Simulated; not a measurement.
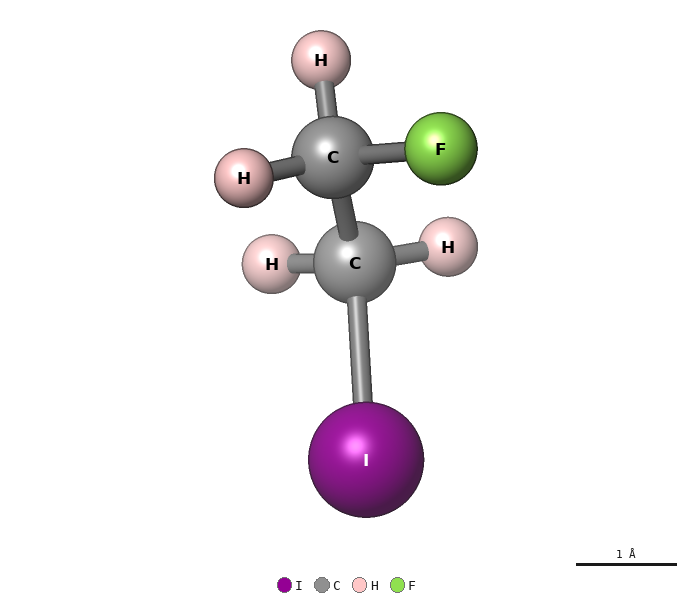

Depth is shown by fading: the farther an atom, the more it takes the colour of the background. The computed structure is the end point of a PBE0-D4/def2-TZVP optimisation. Masses are those of the most abundant isotopes; constants are for the rigid equilibrium geometry.

### Classify the rotor and give the rotational constants (GHz).

An asymmetric top (C1): A = 12.0, B = 1.74, C = 1.59 GHz. Ray's parameter κ is −0.97, close to the prolate limit.

Time and hardware: the PBE0-D4/def2-TZVP run behind this (8 atoms in its input) took 26 s of wall time on 4 threads (processor not recorded). The program was a development build.
